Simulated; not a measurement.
# Layer-resolved density of states of 1T-BiSCl monolayer

The density of states of 1T-BiSCl monolayer, projected onto the atoms of each layer (PBEsol-D3(BJ), 12 × 12 k-points in the plane). Symbols along the top name the layers, the dashed line is the valence edge. The brightest or darkest 1 % of values share one colour.

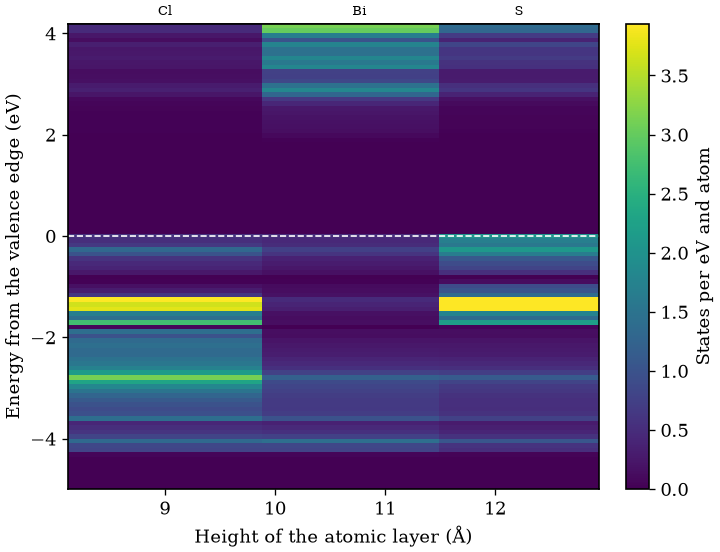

On this mesh of k-points the gap is 1.84 eV, and no layer has states in it. In the top 1 eV of the valence band the S layer at 12.2 Å has the most states per atom (1.12 per eV), in the lowest 1 eV of the conduction band the Bi layer at 10.8 Å (0.30). Only some of the empty bands were computed, so the map stops below the last of them and may lack states near its top. Spin–orbit coupling is left out. The sheet is a model: the run doesn't tell whether it can be made.

Run time: 32 s on 2 threads of Arm Neoverse N1, shared host (SCF, bands and DOS, PBEsol-D3(BJ), BiSCl, 3 atoms, k-mesh 12×12×1, cutoff 420 eV).
